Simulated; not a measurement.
# Quasiparticle gap of Al2Se3 (alpha (ferroelectric) quintuple layer), part 2 of 2

Wanted: the fundamental gap of Al2Se3 (alpha (ferroelectric) quintuple layer) with a many-body correction, and what it costs.

PBE, then G0W0 on it, plane waves, PAW. Known limits of the many-body steps: not at the basis limit; coarse mesh for a sheet; no spin-orbit coupling.

So far. Step 3 (The PBE band structure): The gap is indirect, with the least direct gap 0.12 eV higher.

## (4) One-shot GW

G0W0 replaces the xc potential by the self-energy, built once from these orbitals. Only a window of levels is corrected, while the sums run over the empty bands that the input names. This step takes PAW set soft_1 files.

This step: G0W0 on PBE, plane waves, PAW; PAW set soft_1.

Input file input.yaml:

```yaml
crystal:
  lattice:
    - [3.7897032775, 0.0, 0.0]
    - [-1.8948516388, 3.2819793111, 0.0]
    - [0.0, 0.0, 35.7]
  atoms:
    - { symbol: Se, position: [0.0, 0.0, 0.587686756] }
    - { symbol: Al, position: [0.3333333333, 0.6666666667, 0.5559933346] }
    - { symbol: Se, position: [0.3333333333, 0.6666666667, 0.490792555] }
    - { symbol: Al, position: [0.6666666667, 0.3333333333, 0.4464901811] }
    - { symbol: Se, position: [0.0, 0.0, 0.412313244] }
  periodic: [true, true, false]
kpoints:
  mp_grid: { grid: [6, 6, 1] }
hamiltonian:
  xc: pbe
  pseudopotentials: { kind: paw, paw: { folder: soft_1 } }
scf:
  occupations: { method: fixed }
  convergence: { dr2_threshold: 1.0e-10 }
gw:
  n_empty_bands: 528
  ecut_chi: 65.0
  qp_bands: [v2, c2]
  qp_kpoints: band_edges
  screening: { model: contour_deformation }
```

On the command line:

```
$ dft run input.yaml --threads 4 --pin off --max-ram 17510MiB --backend cpu --events-out ev --progress --plain --runs-dir out
```

Numbers of over 12 decimals in the logs are rounded to 6 here.

Log:

```text
[...]
Crystal: 5 atoms, lattice volume = 444.027 Å³
Basis set: ecut = 420 eV, 8687 PW (Γ)
Bands: 33, of which v1, the nominal top of the filled ones, is band 27 counted from 1 (26 counted from 0)
Symmetry: 6 space group operations
[...]
k-points: 7 of 36 (time reversal used)
[...]
SCF iter   1: F=—  HF=-17486.974191 eV  |F-HF|=—  |Δ(HF+E_count)|=         —  Δρ=1.73e-2  dr2=2.75e0  ethr=3.10e-3  ⟨swp⟩=7.1  Hψ=964  notcnv=0  defer=26
[...]
SCF iter  13: F=-17486.375425 eV  HF=-17486.375425 eV  |F-HF|=5.82e-11  |Δ(HF+E_count)|=  3.71e-10  Δρ=3.88e-8  dr2=1.98e-11  ethr=1.00e-12  ⟨swp⟩=19.4  Hψ=1430  notcnv=0
SCF 1 converged in 13 iterations: F = -17486.375425 eV  dr2 = 1.98e-11
[...]
G₀W₀ screening: q 1/7
[... further progress lines ...]
SCF converged after 13 iterations
Free energy (F): -17486.375425 eV
[...]
Internal energy: -17486.375425 eV  (E = F + TS)
E sigma→0 (E₀):  -17486.375425 eV
Fermi energy:    -5.627555 eV
[...]
--- Band table (eV; the first three rows and the last of 7) ---
  k-point 0: bands = [... 23 lower, -6.0449, -6.0449, -5.6886, -5.6886, -3.8824, -2.5871 (-2.5871°), -1.6454 (-1.6455°), -1.2841, ... 2 higher]
  k-point 1: bands = [... 23 lower, -6.7948, -6.6183, -6.3266, -5.6276, -2.9629, -2.1682 (-2.1682°), -1.6864 (-1.6864°), -0.8591 (-0.8638°), ... 2 higher]
  k-point 2: bands = [... 23 lower, -7.6650, -7.2767, -6.3983, -5.8707, -3.5987, -2.9513, -2.2713, -0.8840 (-0.8840°), ... 2 higher]
  k-point 6: bands = [... 23 lower, -8.2791, -8.1308, -7.5078, -5.9436, -3.3623, -2.3643, -0.8650, -0.7361, ... 2 higher]
  ° read free of the cell's end (the report's vacuum.weakly_bound_levels)
--- G₀W₀: contour deformation, 6 samples at zero and on the imaginary axis and 2 off it, 36 q-points, 528 empty bands' worth ---
  eigenvalues of the whole cell's RPA ε∞ on this k-mesh (on a slab, of 1 + 4πα/V) = 1.2166, 2.6028, 2.6028; static W/v taken at q = 0 is 0.550019
  gw.qp_kpoints: band_edges: 6 of 7 stored k-points solved, in 1 pass; an edge of the gap read off the rows below is read off those points alone
    valence top: of the k-points left out ik 4 came nearest to being solved in a further pass, in band 27 (counted from 1, as in the quasiparticle table): it holds the edge there only if its correction is more favourable than any solved in that band by at least 0.532 eV; those differ by 0.075 eV
    conduction bottom: of the k-points left out ik 4 came nearest to being solved in a further pass, in band 28 (counted from 1, as in the quasiparticle table): it holds the edge there only if its correction is more favourable than any solved in that band by at least 1.391 eV; those differ by 0.234 eV
    ik  band        ε_KS         Σx   Σc(E_QP)       V_xc       Z   E_QP_lin       E_QP  E_QP is
     0    26     -5.6886   -17.4366     1.7627   -15.0040  0.7584    -6.3677    -6.3585  root
     0    27     -5.6886   -17.4366     1.7627   -15.0040  0.7584    -6.3677    -6.3585  root
     0    28     -3.8824    -8.7410    -3.2292   -12.7205  0.7876    -3.1226    -3.1321  root
     0    29     -2.5871    -8.3026    -3.4258   -12.4465  0.7850    -1.8596    -1.8690  root
     1    26     -6.3266   -16.5831     1.9794   -13.8571  0.7468    -7.0882    -7.0731  root
     1    27     -5.6276   -17.4410     1.7358   -15.0487  0.7607    -6.2925    -6.2840  root
     1    28     -2.9629    -8.2863    -3.4715   -12.5141  0.7793    -2.1951    -2.2067  root
     1    29     -2.1682    -7.7001    -3.5891   -11.9718  0.7733    -1.4755    -1.4857  root
     2    26     -6.3983   -16.5234     2.0140   -13.7695  0.7398    -7.1546    -7.1382  root
     2    27     -5.8707   -17.2420     1.8033   -14.7575  0.7582    -6.5616    -6.5519  root
     2    28     -3.5987    -6.9240    -3.4156   -10.9435  0.7830    -2.9885    -2.9949  root
     2    29     -2.9513    -7.5743    -3.4443   -11.6680  0.7798    -2.2943    -2.3020  root
     3    26     -6.3915   -16.4167     2.0107   -13.6648  0.7379    -7.1496    -7.1328  root
     3    27     -6.0166   -17.1571     1.8485   -14.6132  0.7566    -6.7224    -6.7120  root
     3    28     -3.9252    -7.0072    -3.2985   -10.8747  0.7844    -3.3509    -3.3563  root
     3    29     -3.4347    -7.5812    -3.3074   -11.5281  0.7835    -2.7883    -2.7952  root
     5    26     -6.8942   -16.6537     2.0070   -13.9186  0.7426    -7.6384    -7.6223  root
     5    27     -6.0726   -16.6389     1.9306   -13.9767  0.7471    -6.8178    -6.8040  root
     5    28     -3.1727    -7.2310    -3.3347   -11.1221  0.7779    -2.6108    -2.6163  root
     5    29     -2.5664    -8.5094    -3.4817   -12.7615  0.7735    -1.7834    -1.7960  root
     6    26     -7.5078   -16.7191     2.1404   -13.8469  0.7339    -8.2567    -8.2395  root
     6    27     -5.9436   -16.8305     1.9481   -14.1531  0.7471    -6.6864    -6.6728  root
     6    28     -3.3623    -6.5218    -3.3734   -10.4175  0.7806    -2.8353    -2.8400  root
     6    29     -2.3643    -8.1669    -3.5898   -12.5262  0.7720    -1.5817    -1.5949  root
```

Elapsed: 9.8 min, on 4 threads of Arm Neoverse V1, shared host; peak memory 6.3 GiB; 38 min of CPU time.

This step gave:

| Property | Result |
| --- | --- |
| bands summed | 555 |
| plane waves in the screening matrix | 557 |
| q-points in the mesh | 36 |
| G0W0 gap on the mesh | 2.928 eV |
| k of the valence top | 0, 0.1667, 0 |
| k of the conduction bottom | 0, -0.5, 0 |
| starting gap on the mesh | 1.702 eV |
| Z at the valence top | 0.7607 |
| Z at the conduction bottom | 0.7844 |
| least direct G0W0 gap on the computed points | 3.226 eV |

The gap on the mesh goes from 1.70 eV to 2.93 eV, a correction of +1.23 eV. Between the two edge states, bare exchange in place of the xc potential would open the gap by 6.26 eV, and correlation takes back 5.03 eV.

Limits: finite bands, cutoff and mesh; coarse mesh for a sheet; no spin-orbit coupling. v1 is the top filled band, c1 the lowest empty one. The levels before and after the correction (eV, zero at the valence-band top of each column):

```tsv
	conduction bottom	valence top
Kohn-Sham	1.70	0.00
G0W0	2.93	0.00
```

```tsv
	level	occupation	energy (eV)
Kohn-Sham	(0 0.167 0) v2	2	-0.699
Kohn-Sham	(0 0.167 0) v1	2	0.000
Kohn-Sham	(0 0.167 0) c1	0	2.665
Kohn-Sham	(0 0.167 0) c2	0	3.459
Kohn-Sham	(0 -0.5 0) v2	2	-0.764
Kohn-Sham	(0 -0.5 0) v1	2	-0.389
Kohn-Sham	(0 -0.5 0) c1	0	1.702
Kohn-Sham	(0 -0.5 0) c2	0	2.193
G0W0	(0 0.167 0) v2	2	-0.789
G0W0	(0 0.167 0) v1	2	0.000
G0W0	(0 0.167 0) c1	0	4.077
G0W0	(0 0.167 0) c2	0	4.798
G0W0	(0 -0.5 0) v2	2	-0.849
G0W0	(0 -0.5 0) v1	2	-0.428
G0W0	(0 -0.5 0) c1	0	2.928
G0W0	(0 -0.5 0) c2	0	3.489
```

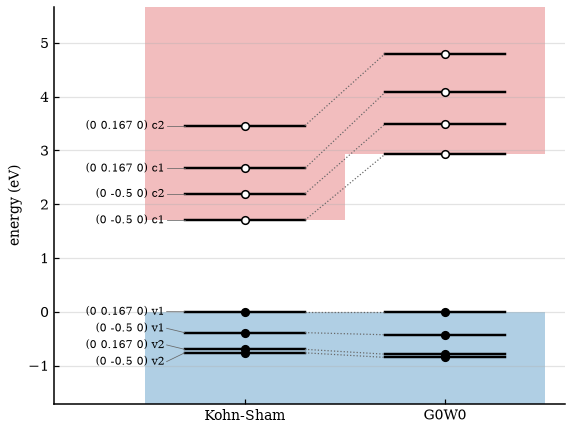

Levels before and after the correction. Shaded: valence and conduction bands. Filled marks are occupied levels, open marks empty ones.

The parts of the quasiparticle energy at the two band edges (eV; QP = start + Σx + Σc − Vxc):

```tsv
run	edge	start	Σx	Σc	Vxc	Z	QP
G0W0	valence top	-5.63	-17.44	1.74	-15.05	0.76	-6.28
G0W0	conduction bottom	-3.93	-7.01	-3.30	-10.87	0.78	-3.36
```

The mesh misses an edge: the PBE gap is 1.70 eV on it and 1.69 eV over path and its own mesh together. Taking the shift of +1.23 eV as rigid gives 2.92 eV for the zone.

## (5) Spin-orbit coupling

The many-body steps leave out spin-orbit coupling, so its effect is taken from a two-component run, with twice the bands.

This step: DFT, PBE with spin-orbit coupling, plane waves, PAW; PAW set soft_1.

Input file input.yaml:

```yaml
crystal:
  lattice:
    - [3.7897032775, 0.0, 0.0]
    - [-1.8948516388, 3.2819793111, 0.0]
    - [0.0, 0.0, 35.7]
  atoms:
    - { symbol: Se, position: [0.0, 0.0, 0.587686756] }
    - { symbol: Al, position: [0.3333333333, 0.6666666667, 0.5559933346] }
    - { symbol: Se, position: [0.3333333333, 0.6666666667, 0.490792555] }
    - { symbol: Al, position: [0.6666666667, 0.3333333333, 0.4464901811] }
    - { symbol: Se, position: [0.0, 0.0, 0.412313244] }
  periodic: [true, true, false]
kpoints:
  mp_grid: { grid: [9, 9, 1] }
  band_path:
    path:
      - [0, 0, 0]
      - [0.5, 0, 0]
      - [0.3333333333333, 0.3333333333333, 0]
      - [0, 0, 0]
    npoints: 10
hamiltonian:
  xc: pbe
  pseudopotentials: { kind: paw_fr, paw: { folder: soft_1 } }
scf:
  occupations: { method: fixed }
  n_extra_bands: 10
magnetization:
  noncollinear: true
  spin_orbit: true
output:
  eigenvalues: true
  forces: true
  stress: true
```

Log:

```text
[...]
non-collinear run that drives no moment, with spin-orbit: no starting moment large enough to seed its density (crystal.atoms[].spin), no starting occupations that ask for one, no magnetisation constraint and no magnetic field, so the semilocal B_xc is pinned to zero
Crystal: 5 atoms, lattice volume = 444.027 Å³
Basis set: ecut = 420 eV, 8687 PW (Γ), exchange–correlation on 54×54×480 points (8 copies of the dense FFT grid, shifted against one another)
Bands: 64, of which v1, the nominal top of the filled ones, is band 54 counted from 1 (53 counted from 0)
Symmetry: 6 space group operations + 6 with time reversal
[...]
k-points: 12 of 81 (time reversal used)
Projection manifold: j_resolved (fully-relativistic pseudo-atomic orbitals)
[...]
SCF iter   1: F=—  HF=-17487.469271 eV  |F-HF|=—  |Δ(HF+E_count)|=         —  Δρ=1.73e-2  dr2=2.74e0  dr2_m=0.00e0 (ungated)  ethr=3.10e-3  |M|=0.00e0 ∫|m|=0.00e0 μB  |m|>n=0.0e0 m-floor=0.0e0 τ_xc=0.0e0  β_m=0.30  ⟨swp⟩=8.1  Hψ=3928  notcnv=0  defer=70
[...]
spin=Noncollinear: Resta preconditioning applied to the charge; magnetization (m_x, m_y, m_z) channels mix plain (no charge-response kernel on spin).
SCF iter   2: F=—  HF=-17487.045015 eV  |F-HF|=—  |Δ(HF+E_count)|=   4.24e-1  Δρ=1.14e-2  dr2=8.52e-1  dr2_m=0.00e0 (ungated)  ethr=3.10e-3  |M|=0.00e0 ∫|m|=0.00e0 μB  |m|>n=0.0e0 m-floor=0.0e0 τ_xc=0.0e0  β_m=0.37  ⟨swp⟩=4.5  Hψ=1173  notcnv=0  defer=70
[...]
SCF iter  10: F=-17486.877772 eV  HF=-17486.877772 eV  |F-HF|=1.99e-8  |Δ(HF+E_count)|=   2.57e-8  Δρ=1.98e-6  dr2=2.19e-8  dr2_m=0.00e0 (ungated)  ethr=1.85e-10  |M|=0.00e0 ∫|m|=0.00e0 μB  |m|>n=0.0e0 m-floor=0.0e0 τ_xc=0.0e0  ⟨swp⟩=26.0  Hψ=5957  notcnv=0
SCF 1 converged in 10 iterations: F = -17486.877772 eV  dr2 = 2.19e-8
[...]
SCF converged after 10 iterations
Magnetization: |M| = 0.0000 μB,  M = (+0.0000, +0.0000, +0.0000) μB
Absolute magnetization: 0.0000 μB (∫|m|)
  site 0: m = (+0.0000, +0.0000, +0.0000) μB, |m| = 0.0000 μB  (R = 1.02 Å)
  site 1: m = (+0.0000, +0.0000, +0.0000) μB, |m| = 0.0000 μB  (R = 0.96 Å)
  site 2: m = (+0.0000, +0.0000, +0.0000) μB, |m| = 0.0000 μB  (R = 0.96 Å)
  site 3: m = (+0.0000, +0.0000, +0.0000) μB, |m| = 0.0000 μB  (R = 1.03 Å)
  site 4: m = (+0.0000, +0.0000, +0.0000) μB, |m| = 0.0000 μB  (R = 1.03 Å)
Free energy (F): -17486.877772 eV
[...]
Internal energy: -17486.877772 eV  (E = F + TS)
E sigma→0 (E₀):  -17486.877772 eV
Fermi energy:    -5.565705 eV
[...]
--- Forces (eV/Å), atoms counted from 1 ---
  atom   1  Se     0.00000000    -0.00000000     0.00446484
  atom   2  Al     0.00000000    -0.00000000     0.00428749
  atom   3  Se     0.00000000     0.00000000    -0.00037789
  atom   4  Al     0.00000000     0.00000000     0.00325098
  atom   5  Se    -0.00000000     0.00000000    -0.01160206
  max |Σ_I F_I| component: 2.34e-5 eV/Å
--- 2D stress c σ (N/m, compression-positive) ---
       -0.039842       0.000000       0.000000
       -0.000000      -0.039842      -0.000000
        0.000000       0.000000       0.000000
  P = ½ c Tr σ = -0.0398 N/m
--- Band table (eV; the first three rows and the last of 12) ---
  k-point 0: bands = [... 50 lower, -5.7998, -5.7998, -5.5657, -5.5657, -3.8806, -3.8806, -2.5875 (-2.5875°), -2.5875 (-2.5875°), ... 6 higher]
  k-point 1: bands = [... 50 lower, -6.1448, -6.0660, -5.6026, -5.5916, -3.2601, -3.2257, -2.0989 (-2.0989°), -2.0640 (-2.0640°), ... 6 higher]
  k-point 2: bands = [... 50 lower, -6.4203, -6.3293, -5.6855, -5.6777, -3.0748, -3.0743, -2.3656, -2.3506, ... 6 higher]
  k-point 11: bands = [... 50 lower, -7.5741, -7.4436, -5.9763, -5.9177, -3.3880, -3.3397, -2.4001, -2.3343, ... 6 higher]
  ° read free of the cell's end (the report's vacuum.weakly_bound_levels)
```

Run time: 87 s. Hardware: 4 threads; peak memory 2.4 GiB.

This step gave:

```
filled bands                    : 54
gap                             : 1.639 eV
valence top at                  : Γ
conduction bottom at            : M
least direct gap                : 1.685 eV
cell height                     : 35.7 Å
thickness between outer atoms   : 6.261 Å
ionisation potential (top face) : 4.703 eV
electron affinity (top face)    : 3.064 eV
```

The gap stands −0.05 eV against PBE.

With spin-orbit coupling the PBE gap goes from 1.690 eV to 1.639 eV, a change of −0.051 eV, read at the same corners and edge points and on the mesh. Added to the G0W0 gap, 2.915 eV (2.928 eV on the mesh, less 0.013 eV for edges off it), it gives 2.865 eV.

## (6) Results

| Property | Result |
| --- | --- |
| PBE gap | 1.69 eV, indirect |
| G0W0 gap on the mesh | 2.93 eV, from k = (0.000, 0.167, 0.000) to k = (0.000, -0.500, 0.000) |
| G0W0 gap over the zone (rigid shift) | 2.92 eV |
| with the spin-orbit change | 2.86 eV |
| GW settings | 6×6×1 mesh, 528 empty bands, screening to 65 eV, PAW set soft_1 files |
| known limits | not at the basis limit; coarse mesh for a sheet |

The correction moves the gap on the mesh from 1.70 eV to 2.93 eV (+1.23 eV): the valence edge shifts by −0.66 eV and the conduction edge by +0.57 eV on the run's own scale; in a sheet such absolute shifts are far from their band limit. Z is 0.76 and 0.78 at the edges, as usual for well-defined quasiparticles. The GW step took 9.8 min, about 68 times the 8.6 s of the PBE step. Bands and cutoff are finite, so the gap is not at the basis limit. The miss can reach some tenths of an eV and take either sign; the mesh is an error of its own. The mesh in the plane is coarse for a sheet; gap and any exciton binding can still move on denser ones.

[Paths, hosts, dates, memory and timing lines, banners, echoed tables and standing remarks are left out of the program output.]

[Logs are printed without paths, hosts, clocks, repeated set-up lines and the standing remarks that a program may print on its own settings, such as how far it seeks lower states.]

[Runs of the session that timed out or met a known fault of the program may be left out.]

[Cells called generated may have been cut or substituted from an entry of the Crystallography Open Database or the Materials Project.]

[Hosts, paths, dates, database ids (printed as entryN), source tags and the programs' standing remarks are cut or masked in the printed files.]
